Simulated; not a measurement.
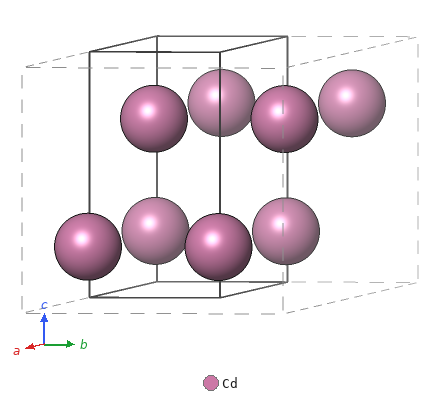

Cd (P6_3/mmc, No. 194): the end point of a relaxation at fixed volume with the program, DFT r2SCAN, scalar-relativistic, plane waves, PAW.

```
CELL_PARAMETERS angstrom
3.00487 0.00000 0.00000
-1.50243 2.60229 0.00000
0.00000 0.00000 5.71255
ATOMIC_POSITIONS crystal
Cd 0.33333 0.66667 0.75000
Cd 0.66667 0.33333 0.25000
```

What will a HAADF-like image along [100] show? The image is simulated as a sum over atoms of Z^1.7, blurred by a 1.30 Å probe (no channelling). The display is stretched by a gamma of 0.8; percentages refer to the linear signal. The speckle of an amorphous layer was added.

The columns repeat on a rectangular net of 2.60 × 5.71 Å (plane group p2mg). All columns are alike (Cd). The shortest distance between visible columns is 2.60 Å in projection. Along the beam the structure repeats every 3.00 Å (by the cell; the image doesn't show it).

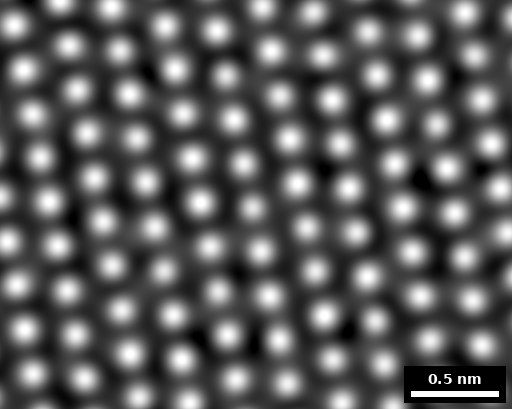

The simulated image.

Run time: a run of the r2SCAN fixed-volume relaxation behind this (2 atoms in its input) took 51 s of wall time on 2 threads (processor not recorded). The program was a development build.
